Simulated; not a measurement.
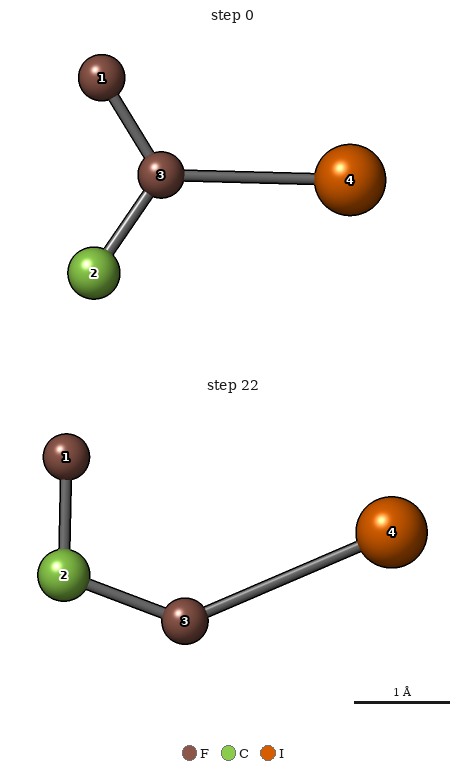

The structure of CIF₂ (charge +1) before (top) and after (bottom) a relaxation, at one scale.

The picture is a ball-and-stick view, seen at a tilt.



The calculation used RKS PBE-D4/def2-SVP. Set-up: force threshold 0.03 eV/Å; at most 250 steps.

**Describe what moved and what it gained.**

After 20 accepted moves (22 points after the start) the energy has fallen by 348.9 kcal/mol. The largest force component goes from 26 to 0.018 eV/Å. The line search rejected the trial steps at points 11, 20 of the run, counted from 0. The largest move after the best rigid fit is that of F3, 0.84 Å. Largest moves by element: F 0.84 Å, C 0.78 Å, I 0.48 Å. Some distances before and after: F1–F3 1.200 → 2.132 Å, F1–C2 2.061 → 1.245 Å, F1–I4 2.827 → 3.514 Å, C2–I4 2.871 → 3.481 Å. New bonds form, among them: F1–C2 (2.06 → 1.25 Å). Bonds break, among them: F1–F3 (1.20 → 2.13 Å). Among the angles between lasting bonds that change: C2–F3–I4 122.9° → 135.9°.

Timing: the run behind this (4 atoms in its input) took 37 s of wall time on 2 threads of Intel Xeon Platinum 8259CL. Launch command: `dft run in.yaml --threads 2 --pin off --events-out ev --progress --plain --max-ram 4352MiB`. The host was shared, and the program was a development build.
